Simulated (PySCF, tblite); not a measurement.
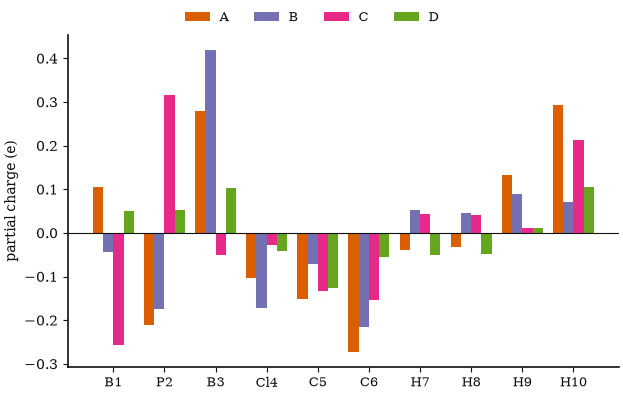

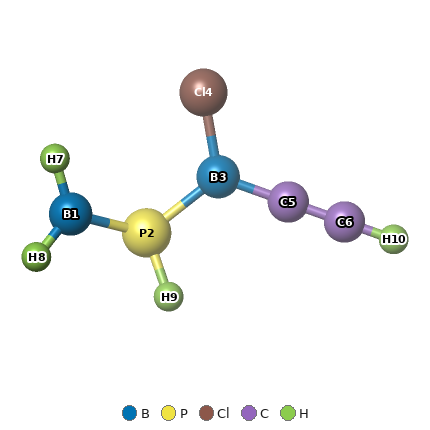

Atomic charges of C₂H₄B₂ClP, SMILES BPB(Cl)C#C by 4 schemes, PBE0/pcSseg-1, PySCF, at a GFN2-xTB geometry (a minimum by its frequencies).

Question: The schemes are ESP fit, Hirshfeld, IAO and Mulliken. Which series is which?

Answer: A: ESP fit (B3 0.28 e); B: Mulliken (B3 0.42 e); C: IAO (B3 −0.05 e); D: Hirshfeld (B3 0.10 e).

Caveats: the tight-binding geometry is rougher than a DFT one and adds to the error; one conformer of a flexible molecule.
